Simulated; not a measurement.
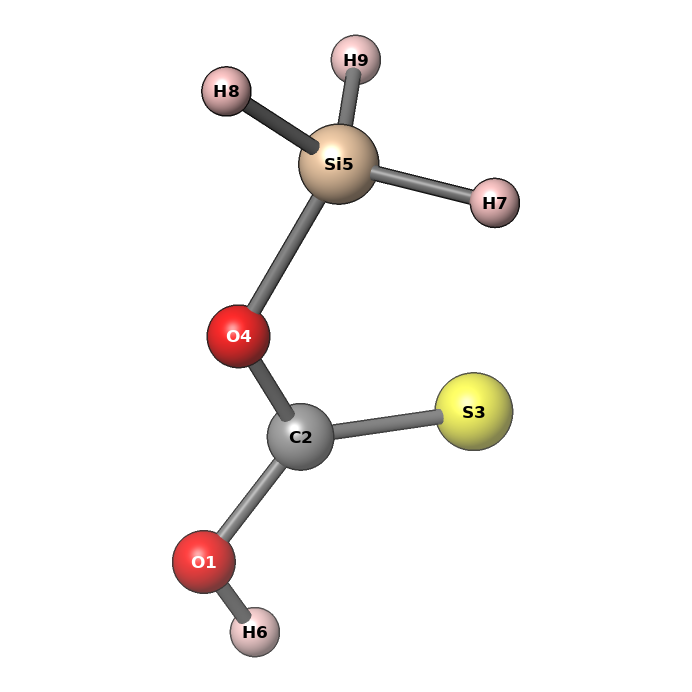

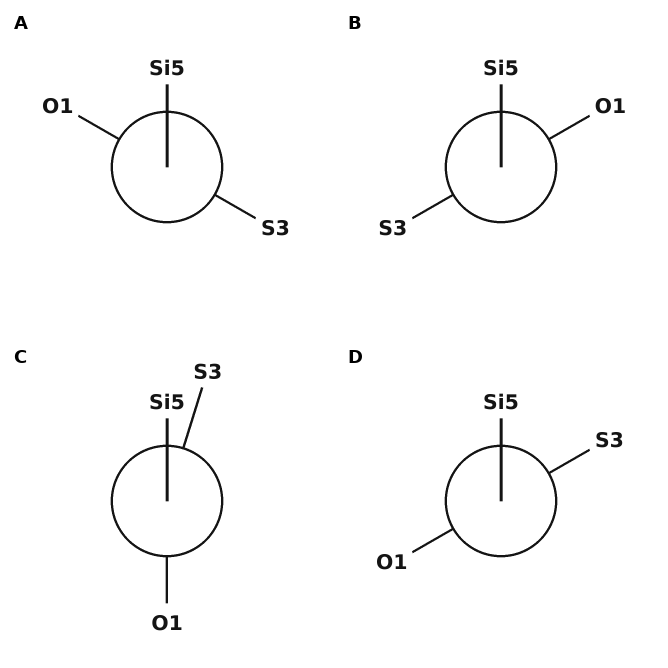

Depth is shown by fading: the farther an atom, the more it takes the colour of the background. Bonds that would overlap in a projection are set slightly apart. The computed structure is the end point of a PBE0-D4/def2-TZVP optimisation. No frequency run is at hand to confirm it as a minimum.

Q: Which Newman projection shows the view along O4–C2, with O4 in front?

A: C. The torsion angle Si5–O4–C2–S3 is 0°, synperiplanar (eclipsed).

The PBE0-D4/def2-TZVP relaxation behind this (9 atoms in its input) needed 32 s of wall time on 4 threads of Arm Neoverse V1. The host was shared with other jobs. The program was a development build.
